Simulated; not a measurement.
**Run report: AlH₂S₂Cl, single-point calculation**

- system: AlH₂S₂Cl, multiplicity 3, SMILES [SH][Al]([SH])[Cl]
- method: RPA (PBE)/cc-pVDZ, UKS

The geometry is that of the parent species in another charge or spin state. The geometry comes from this level: PBE0-D4/def2-TZVP.

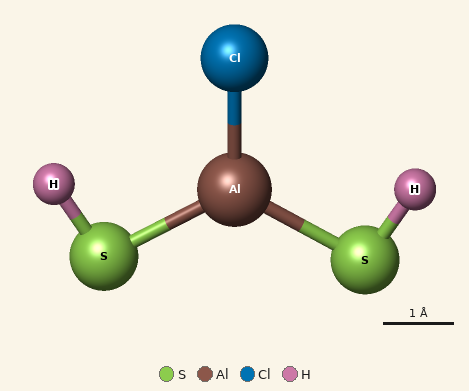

**Figure 1.** The structure (ball-and-stick view, seen at a tilt). Sticks mark near contacts. Bond lengths as drawn: Al–Cl 2.09 Å, Al–S 2.17 Å and H–S 1.34 to 1.35 Å.

### Input file
```yaml
crystal:
  periodic: [false, false, false]
  atoms:
    - {symbol: S, position_ang: [-0.405100, 1.744300, -1.208200]}
    - {symbol: Al, position_ang: [0.006600, -0.011600, -0.008000]}
    - {symbol: S, position_ang: [1.212500, 0.182200, 1.781300]}
    - {symbol: Cl, position_ang: [-0.753100, -1.876800, -0.571500]}
    - {symbol: H, position_ang: [-1.135100, 1.031200, -2.084300]}
    - {symbol: H, position_ang: [1.116400, -1.133300, 2.044500]}
basis:
  gaussian:
    orbitals: cc-pVDZ
magnetization:
  spin_polarized: true
  initial_magnetization: 2
hamiltonian:
  xc: {name: PBE}
correlation:
  method: rpa
  frozen_orbitals: {Al: 5, Cl: 5, H: 0, S: 5}
accuracy: high
```

Command:
```bash
dft run input.yaml --threads 1 --pin off --max-ram 2610MiB --events-out events.jsonl --progress --plain --runs-dir runs
```

### Output
```
Functional definition: PBE
  name "PBE"
  parameter kappa = 0.804
  parameter beta = 0.06672455060314922
  exchange = pbe_x(kappa = kappa, mu = beta*pi^2/3)
  correlation = pbe_c(beta = beta)
1843 factors; integrals over basis functions are off by at most 3.7e-9 eV
mean field evaluation 1: about -40802.6687 eV, gradient 1.5e1 eV
mean field evaluation 2: about -40802.6657 eV, gradient 1.5e1 eV
mean field evaluation 4: about -40802.9562 eV, gradient 1.3e1 eV
mean field evaluation 8: about -40803.4825 eV, gradient 6.7e0 eV
mean field evaluation 16: about -40804.0588 eV, gradient 3.5e-5 eV
mean field evaluation 32: about -40801.0756 eV, gradient 1.3e1 eV
mean field evaluation 64: about -40804.0500 eV, gradient 3.0e-1 eV
mean field evaluation 96: about -40804.1112 eV, gradient 3.4e-5 eV
mean field evaluation 128: about -40803.8106 eV, gradient 1.1e-4 eV
mean field evaluation 160: about -40804.1099 eV, gradient 6.7e-1 eV
mean field evaluation 192: about -40798.2923 eV, gradient 1.9e1 eV
mean field evaluation 224: about -40804.0537 eV, gradient 1.7e0 eV
mean field evaluation 256: about -40802.8620 eV, gradient 1.6e0 eV
mean field -40804.11120303 eV, -1499.5234286914 hartree, gradient 2.6e-8 eV, S^2 2.003944; 22 other end points of the search recorded, 0 dependent functions left out
20 core orbitals not correlated: weight in the atoms' cores, before any rotation towards them, 1.000 or more for the frozen orbitals, at most 0.000 for the correlated occupied ones
reference -40750.81510041 eV, -1497.5648330454 hartree; 13, 11 occupied and 49, 51 virtual orbitals, 1843 factors
Total energy: -40772.85474422 eV, -1498.3747750164 hartree
```

### Summary

```csv
quantity,value
outcome,converged
total energy,−1498.374775 hartree
SCF energy,−1499.523429 hartree
correlation energy,−0.809942 hartree
basis functions,82
⟨S²⟩,2.004
SCF solution under orbital rotations,stable
hardware,"1 thread of Intel Xeon @ 2.50GHz (Skylake/Cascade Lake), 32 GiB of memory available, shared host"
wall time,86 s
peak memory,0.41 GiB
```
